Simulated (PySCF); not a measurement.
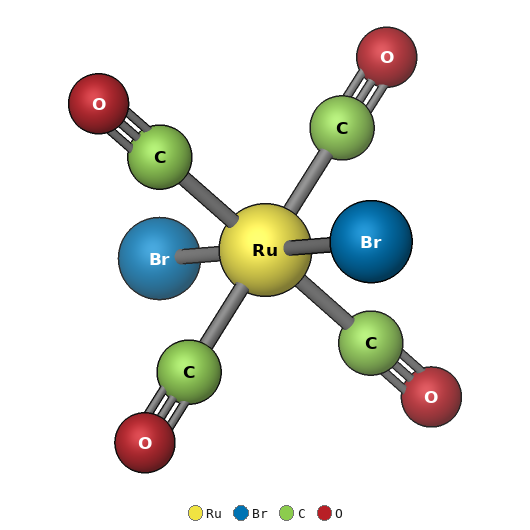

Figure drawn from computed geometries.

Rendered structure (ball-and-stick style). Multiple sticks mark multiple bonds (one Kekulé form).

Charge 0, singlet.

What does the picture show?

Formula C₄Br₂O₄Ru. Its SMILES string is `[O+]#[C-]->[Ru]([Br])([Br])(<-[C-]#[O+])(<-[C-]#[O+])<-[C-]#[O+]`. Coordination: 1 Ru octahedral; 4 C linear.

The PBE0-D3(BJ)/def2-SVP geometry optimisation behind this (11 atoms in its input) needed 3.9 min of wall time on one thread of Intel Xeon 6975P-C, with a peak memory of 1.4 GiB. The host was shared with other jobs.
